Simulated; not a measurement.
## Single-point calculation of GdP (part 1 of 2)

- system: GdP (P4/nmm, 8 atoms in the cell)
- method: DFT PBE+U, scalar-relativistic, plane waves, PAW, Ueff = 6 eV on Gd f, spin-polarised

The structure was built on a prototype by a generator; it need not be a known phase. It belongs to a series of runs on one base structure; here: coarse mesh, to find the state of the open shells. Figures and captions count atoms from 1; the log counts them from 0 in places.

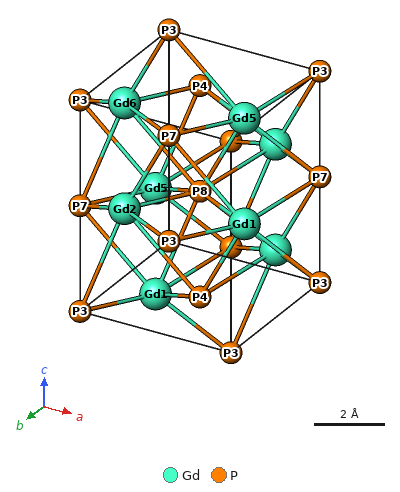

Fig. 1: The input geometry (ball-and-stick view of the cell of the calculation, seen at an oblique angle; atoms are numbered from 1 in the order of the input). An atom can appear more than once, as a periodic image.

The input
```yaml
crystal:
  lattice:
    - [5.0723046535, 0.0, 0.0]
    - [0.0, 5.0723046535, 0.0]
    - [0.0, 0.0, 6.911834096]
  atoms:
    - { symbol: Gd, position: [0.5, 0.0, 0.1799098013], spin: 7.0 }
    - { symbol: Gd, position: [1.0, 0.5, 0.3200901987], spin: 7.0 }
    - { symbol: P, position: [0.0, 0.0, 0.0] }
    - { symbol: P, position: [0.5, 0.5, 1.0] }
    - { symbol: Gd, position: [0.5, 0.0, 0.6799098013], spin: -7.0 }
    - { symbol: Gd, position: [1.0, 0.5, 0.8200901987], spin: -7.0 }
    - { symbol: P, position: [0.0, 0.0, 0.5] }
    - { symbol: P, position: [0.5, 0.5, 0.5] }
basis:
  ecutwfc: 420
  ecutrho_ratio: 4
kpoints:
  mp_grid: { grid: [3, 3, 2] }
hamiltonian:
  xc: pbe
  hubbard: { sites: [{ species: Gd, l: f, u_eff: 6.0 }] }
scf:
  occupations: { method: gaussian, width: 0.05 }
output:
  forces: true
  stress: true
  eigenvalues: true
  populations: true
  hubbard: { sites: [{ species: Gd, l: f }] }
  write_density: true
  write_potential: true
  elf: true
  volumetric_format: npy
magnetization:
  spin_polarized: true
```

Launched with:
```bash
dft run input.yaml --threads 2 --pin off --max-ram 2662MiB --backend cpu --events-out ev --progress --plain --runs-dir out
```

Output
```
Gd: projections on atomic orbitals take those of the free atom [Kr 4d10] 4f7 5s2 5p6 5d1 6s2, of charge +0.00 (hamiltonian.pseudopotentials.projection_atoms); the dataset's partial waves leave at most 2.5e-4 of an orbital's norm unspanned inside its sphere
P: projections on atomic orbitals take those of the free atom [Ne] 3s2 3p3, of charge +0.00 (hamiltonian.pseudopotentials.projection_atoms); the dataset's partial waves leave at most 1.0e-7 of an orbital's norm unspanned inside its sphere
Engine: dft, aarch64-unknown-linux-gnu
Pseudopotentials: kind: paw
Pseudopotential: Gd, paw, valence charge 18, recommended cutoff 420 eV (normal), Gd.paw
Pseudopotential: P, paw, valence charge 5, recommended cutoff 420 eV (normal), P.paw
Functional definition: PBE
  parameter kappa = 0.804
  parameter beta = 0.06672455060314922
  exchange = pbe_x(kappa = kappa, mu = beta*pi^2/3)
  correlation = pbe_c(beta = beta)
Crystal: 8 atoms, lattice volume = 177.830 Å³
Basis set: ecut = 420 eV, 3491 PW (Γ), exchange–correlation on 72×72×96 points (8 copies of the dense FFT grid, shifted against one another)
Bands: 72, of which v1, the nominal top of the filled ones, is band 46 counted from 1 (45 counted from 0)
Symmetry: 16 space group operations
Space group: P4/nmm (ITA 129), of the structure as read, at distance tolerance 5.6e-5 Å
Magnetic group: BNS 129.420 (UNI 1080), of the structure as read, at distance tolerance 5.6e-5 Å
k-points: 6 of 18
Non-local potential: Gd, projectors of the file, l = 0: 3, l = 1: 2, l = 2: 2, l = 3: 3
Non-local potential: P, projectors of the file, l = 0: 2, l = 1: 2, l = 2: 2
PAW form: soft (Blöchl's): semilocal exchange-correlation on the pseudo side does not see the compensation charge
PAW one-centre angular grid: Gd, 590 points (default); XC on 64 Gauss nodes
PAW one-centre angular grid: P, 110 points (default); XC on 64 Gauss nodes
Initial density: superposition of atomic densities (chi_scale 0.1, normalization cell, long waves kept (reshape's long-wave potential 0.00 eV rms))
Starting magnetic order: antiferromagnet; a translation exchanges its spin sublattices: spin-degenerate at every k-point
Initial wavefunctions: pseudopotential atomic-orbital guess
Functional: x = pbe(κ = 0.804, μ = 0.2195149727645171), c = pbe(β = 0.06672455060314922)
SCF iter   1: F=—  HF=-40358.426333 eV  |F-HF|=—  |Δ(HF+E_count)|=         —  Δρ=3.48e-2 (↑3.48e-2 ↓3.48e-2)  dr2=2.39e0  dr2_m=1.40e0  M=0.000 μB ∫|m|=28.356 μB  β_m=0.30  ethr=3.10e-3  ⟨swp⟩=6.5  Hψ=3644  notcnv=0  defer=4
preconditioner: auto → Resta (q_TF=auto, 2.444 Å⁻¹)  ε∞=4.7  [insulator: Δε(μ)=0.101 eV  Ē_g=13.244 eV  σ=0.050 eV  W_gap=0.60  n_scr=36 (ndim 8)  ℏωp=25.5 eV  f_vac=0.000  D(μ)=1.38/eV (n_scr^D=2)  ε∞_Penn≈4.7]
spin=Collinear: Resta preconditioning applied to the charge; magnetization (m = ρ↑ − ρ↓) channel mixes plain (no charge-response kernel on spin).
SCF iter   2: F=—  HF=-40358.976839 eV  |F-HF|=—  |Δ(HF+E_count)|=   5.51e-1  Δρ=2.67e-2 (↑2.67e-2 ↓2.67e-2)  dr2=1.13e0  dr2_m=8.53e-1  M=0.000 μB ∫|m|=28.527 μB  β_m=0.64  ethr=2.59e-3  ⟨swp⟩=1.3  Hψ=1066  notcnv=0
SCF iter   3: F=—  HF=-40360.018241 eV  |F-HF|=—  |Δ(HF+E_count)|=    1.04e0  Δρ=3.44e-3 (↑3.43e-3 ↓3.44e-3)  dr2=5.59e-2  dr2_m=2.77e-3  M=-0.001 μB ∫|m|=29.078 μB  β_m=0.57  ethr=1.23e-3  ⟨swp⟩=2.3  Hψ=1569  notcnv=0
SCF iter   4: F=—  HF=-40359.978337 eV  |F-HF|=—  |Δ(HF+E_count)|=   3.99e-2  Δρ=1.05e-3 (↑1.05e-3 ↓1.05e-3)  dr2=5.41e-3  dr2_m=4.50e-4  M=-0.000 μB ∫|m|=29.108 μB  β_m=0.69  ethr=6.08e-5  ⟨swp⟩=4.2  Hψ=2330  notcnv=0
SCF iter   5: F=—  HF=-40359.979256 eV  |F-HF|=—  |Δ(HF+E_count)|=   9.19e-4  Δρ=3.28e-4 (↑3.26e-4 ↓3.28e-4)  dr2=5.03e-4  dr2_m=6.52e-5  M=-0.001 μB ∫|m|=29.143 μB  β_m=0.84  ethr=5.88e-6  ⟨swp⟩=2.0  Hψ=1724  notcnv=0
SCF iter   6: F=—  HF=-40359.979600 eV  |F-HF|=—  |Δ(HF+E_count)|=   3.44e-4  Δρ=9.96e-5 (↑9.96e-5 ↓9.53e-5)  dr2=4.68e-5  dr2_m=6.06e-6  M=-0.000 μB ∫|m|=29.165 μB  β_m=0.92  ethr=5.46e-7  ⟨swp⟩=2.0  Hψ=1514  notcnv=0
Initial density: handed on by an earlier stage of this run
iter 1 solved again at ethr=5.03e-8 eV; its pass at ethr=1.09e-6 eV (dr2=4.63e-5 eV) is discarded
SCF iter   1: F=—  HF=-40359.979670 eV  |F-HF|=—  |Δ(HF+E_count)|=         —  Δρ=1.19e-4 (↑1.19e-4 ↓1.17e-4)  dr2=7.39e-5  dr2_m=7.38e-6  M=-0.000 μB ∫|m|=29.162 μB  ethr=5.03e-8  ⟨swp⟩=3.1  Hψ=6944  notcnv=0
iteration 1: the SCF starts in the orbital order of the open f shells that the search before it chose, by its bands or by converging an SCF in each of two, with that order's moments; no other order was found more than 0.2 meV higher (one found slightly lower counts as degenerate)
preconditioner: auto → Resta (q_TF=auto, 2.444 Å⁻¹)  ε∞=4.7  [insulator: Δε(μ)=0.190 eV  Ē_g=13.306 eV  σ=0.050 eV  W_gap=0.51  n_scr=36 (ndim 8)  ℏωp=25.5 eV  f_vac=0.000  D(μ)=5.01/eV (n_scr^D=36)  ε∞_Penn≈4.7]
spin=Collinear: Resta preconditioning applied to the charge; magnetization (m = ρ↑ − ρ↓) channel mixes plain (no charge-response kernel on spin).
SCF iter   2: F=—  HF=-40359.979760 eV  |F-HF|=—  |Δ(HF+E_count)|=         —  Δρ=1.20e-4 (↑1.20e-4 ↓1.08e-4)  dr2=2.11e-4  dr2_m=1.68e-6  M=-0.002 μB ∫|m|=29.165 μB  β_m=0.30  ethr=5.03e-8  ⟨swp⟩=2.9  Hψ=1533  notcnv=0
Mixer restart at iter 2: flushing history
preconditioner: auto → Kerker (q_TF=auto, 2.444 Å⁻¹)  [metal: Δε(μ)=0.001 eV  Ē_g=13.275 eV  σ=0.050 eV  W_gap=0.01  n_scr=36 (ndim 8)  ℏωp=25.5 eV  f_vac=0.000  D(μ)=5.02/eV (n_scr^D=36)]
spin=Collinear: Kerker preconditioning applied to the charge; magnetization (m = ρ↑ − ρ↓) channel mixes plain (no charge-response kernel on spin).
SCF iter   3: F=—  HF=-40359.979722 eV  |F-HF|=—  |Δ(HF+E_count)|=   3.80e-5  Δρ=6.93e-5 (↑6.93e-5 ↓6.50e-5)  dr2=8.46e-5  dr2_m=5.25e-7  M=-0.002 μB ∫|m|=29.166 μB  β_m=0.44  ethr=5.03e-8  ⟨swp⟩=2.0  Hψ=1196  notcnv=0
SCF iter   4: F=—  HF=-40359.979703 eV  |F-HF|=—  |Δ(HF+E_count)|=   1.84e-5  Δρ=2.00e-5 (↑1.85e-5 ↓2.00e-5)  dr2=7.56e-6  dr2_m=1.47e-7  M=-0.002 μB ∫|m|=29.168 μB  β_m=0.53  ethr=5.03e-8  ⟨swp⟩=2.0  Hψ=1226  notcnv=0
SCF iter   5: F=—  HF=-40359.979702 eV  |F-HF|=—  |Δ(HF+E_count)|=   1.23e-6  Δρ=8.08e-6 (↑6.56e-6 ↓8.08e-6)  dr2=4.64e-7  dr2_m=3.71e-8  M=-0.002 μB ∫|m|=29.169 μB  β_m=0.76  ethr=8.22e-9  ⟨swp⟩=2.2  Hψ=1161  notcnv=0
SCF iter   6: F=-40359.979702 eV  HF=-40359.979702 eV  |F-HF|=1.19e-8  |Δ(HF+E_count)|=   1.94e-7  Δρ=2.06e-6 (↑1.81e-6 ↓2.06e-6)  dr2=2.92e-8  dr2_m=2.29e-9  M=-0.002 μB ∫|m|=29.170 μB  ethr=1.09e-10  ⟨swp⟩=10.8  Hψ=6627  notcnv=0
SCF 1 converged in 6 iterations: F = -40359.979702 eV  dr2 = 2.92e-8
  greatest PAW one-centre occupation: 0.998 electrons in one spin orbital (limit 2), on the Gd atom at site 5 (counted from 0), in its partial waves of l = 0
WARN: an SCF from ferromagnetic starting moments (-7.00, -7.00, 0.00, 0.00, -7.00, -7.00, 0.00, 0.00 Bohr magnetons, atom by atom) was not made, by what the run has read of turns of its moments that order reads lower: the deck asks for what bars it, or types moments that do (magnetization.spin_polarized, in the input reference, names some of the keys), or the run goes by scf.lower_state_search: light, the default, which as a rule tries one only behind a close that has lost an order of both signs, or on which an open d or half-filled 4f shell of a PAW file has lost a moment that was set nearer to Hund's than to what is left; or, under a Hubbard U, one that names an f shell that the input leaves bare beside given moments, or a larger moment for a shell of low spin that is given one. standard, with a start from the atoms, tries one behind each close (in a relaxation, ahead of its steps or at their end). To set out from that order, type those moments (crystal.atoms[].spin; where shells were raised to Hund's moment, beside crystal.symmetry.detect: false) under scf.lower_state_search: light. The bands of the close that named these starting moments, or of the one ahead of a search that led to it (under cold or Methfessel-Paxton smearing those of the Gaussian ahead of it) read a cost of -113.48 meV for the turn to them, carried on from a small turn
SCF converged after 12 iterations (6 of them in the search for the orbital order of the open f shells)
Magnetization: -0.0025 μB (45.9988 up, 46.0012 down)
Absolute magnetization: 29.1717 μB (∫|ρ↑−ρ↓|, with the PAW one-centre terms)
Spin contamination: 14.1923 ħ² per cell (⟨S²⟩ above its minimum at these occupations)
Per-site moments (μB) at R_I (Å): [(7.059620149228012, 1.1651484035766453), (7.0596201492280155, 1.1651484035766453), (6.301597933146861e-5, 1.1651484035766453), (6.301597933125622e-5, 1.1651484035766453), (-7.06020349369529, 1.1651484035766455), (-7.060203493695292, 1.1651484035766455), (6.301597933031683e-5, 1.1651484035766453), (6.301597933059029e-5, 1.1651484035766453)]
Free energy (F): -40359.979702 eV
Harris-Foulkes:  -40359.979702 eV  (|F-HF|=1.19e-8)
Internal energy: -40359.973434 eV  (E = F + TS)
E sigma→0 (E₀):  -40359.976568 eV
Entropy (-TS):   -0.006269 eV (-0.784 meV/atom)
Fermi energy:    12.668202 eV
--- Per-component energies (eV) ---
  E_band       = -76.487845
  E_kinetic    = 1903.501563
  E_local      = -8679.710449  (includes V_loc(G=0)·N_el)
  E_nonlocal   = 1276.266976
  E_hartree    = 3603.349181
  E_xc         = -1187.616527
  E_vxc        = -1266.001588  (∫ρ·V_xc dr)
  E_hubbard    = 0.447267  (on-site DFT+U / exact-exchange correction)
  E_vhub       = -83.452801  (the Hubbard potential's part of the band-sum identity)
  E_paw        = -28066.589288  (= ΣΔE_a)
  E_vpaw       = -433.782694  (= ΣTr[D̂ρ^β])
  E_aug_tail   = 0.000013  (compensation charges beyond the density's cutoff)
  E_ewald      = -9209.622170
  E_smearing   = -0.006269  (= −TS)
  E_closure    = -0.000000  (closes the sum)
  Σ components = -40359.979702   (vs F -40359.979702, Δ=0.00e0)
--- Forces (eV/Å), atoms counted from 1 ---
  atom   1  Gd     0.00000000     0.00000000     0.06906299
  atom   2  Gd     0.00000000     0.00000000    -0.06906299
  atom   3  P      0.00000000     0.00000000    -0.00003286
  atom   4  P      0.00000000     0.00000000    -0.00003286
  atom   5  Gd     0.00000000     0.00000000     0.07009387
  atom   6  Gd     0.00000000     0.00000000    -0.07009387
  atom   7  P      0.00000000     0.00000000     0.00003286
  atom   8  P      0.00000000     0.00000000     0.00003286
  max |Σ_I F_I| component: 1.67e-16 eV/Å
```

Run time: the PBE+U single point behind this (8 atoms in its input) took 19 s (wall time) on 2 threads of Arm Neoverse V2, with a peak memory of 0.56 GiB. The host was shared, and the program was a development build.
